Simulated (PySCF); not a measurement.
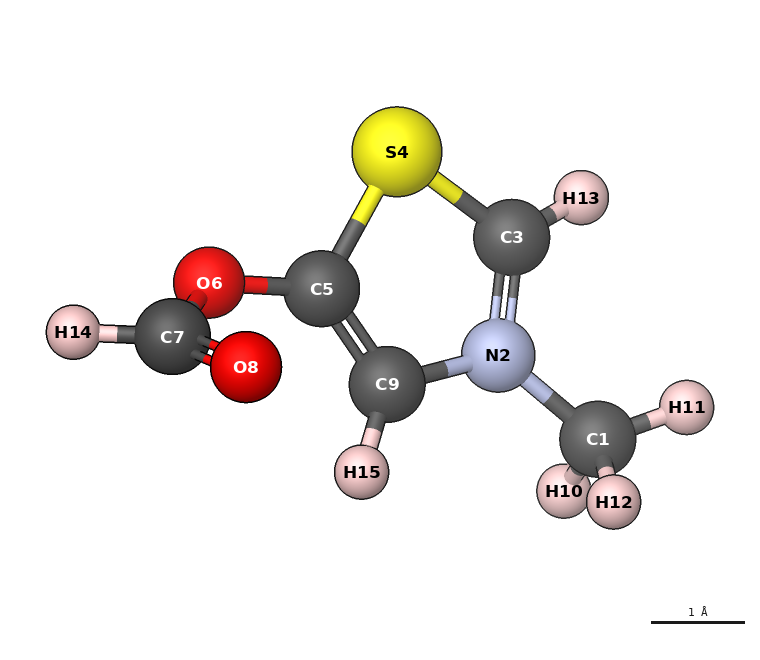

Atoms carry their numbers in the input. State: charge +1, singlet. Geometry: a frame of a GFN2-xTB molecular-dynamics simulation, not a minimum.

Estimate the angles C1–N2–C3, N2–C1–H10, N2–C1–H11, N2–C3–S4, N2–C3–H13, C3–N2–C9, C3–S4–C5, S4–C3–H13, S4–C5–O6, O6–C5–C9, O6–C7–H14, O8–C7–H14.

| angle | degrees |
| --- | --- |
| C1–N2–C3 | 123.0 |
| N2–C1–H10 | 103.1 |
| N2–C1–H11 | 121.9 |
| N2–C3–S4 | 118.5 |
| N2–C3–H13 | 119.0 |
| C3–N2–C9 | 107.9 |
| C3–S4–C5 | 87.8 |
| S4–C3–H13 | 120.0 |
| S4–C5–O6 | 119.1 |
| O6–C5–C9 | 129.4 |
| O6–C7–H14 | 104.2 |
| O8–C7–H14 | 135.1 |

Cost: the PBE0/pcSseg-1 NMR shielding run behind this (15 atoms in its input) took 21 s of wall time on one thread (processor not recorded).
